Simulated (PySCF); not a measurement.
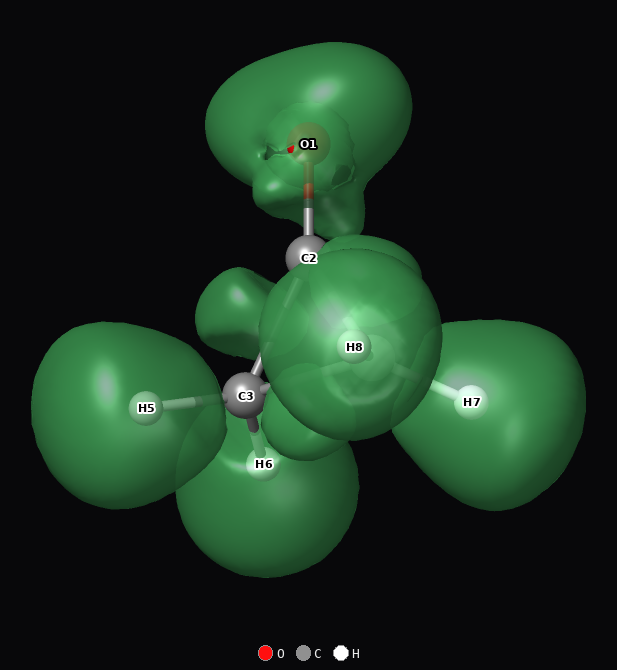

*C$_{3}$H$_{4}$O (SMILES O=C1CC1). Isosurface of the ELF at 0.75 (green), seen at an oblique angle. Only the valence region is drawn (cores and ρ < 0.01 e/Å³ removed).*

Geometry: PBE0-D3(BJ)/def2-TZVP.

All numbers below come from PBE0/pcSseg-2, SCF density, gas phase, non-relativistic in PySCF 2.14.0.

```
atom    x (Å)    y (Å)    z (Å)
   O  -1.5934   1.7805   0.1522
   C  -0.8373   0.8648   0.0644
   C   0.5494   0.4041   0.0509
   C  -0.6537  -0.5742  -0.1095
   H   1.1567   0.6035  -0.8259
   H   1.0987   0.3758   0.9863
   H  -0.8798  -1.2339   0.7218
   H  -0.8237  -1.0067  -1.0901
```

Question: Where are the electrons localised?

Answer: The ELF exceeds this value in three regions between bonded C–C atoms (shared pairs), four regions around hydrogen nuclei and one region on O in which the atom's valence shell and bonds are merged.

Values along some short contacts:
C–O (1.19 Å): the ELF peaks at about 0.85 between the atoms: a short, multiple covalent bond. C–C (1.46 Å): the ELF peaks at about 0.90 between the atoms: a shared electron pair.

The PBE0/pcSseg-2 NMR shielding run behind this (8 atoms in its input) took 24 s (wall time) on one thread of Arm Neoverse N1, with a peak memory of 0.73 GiB. The host was shared with other jobs.
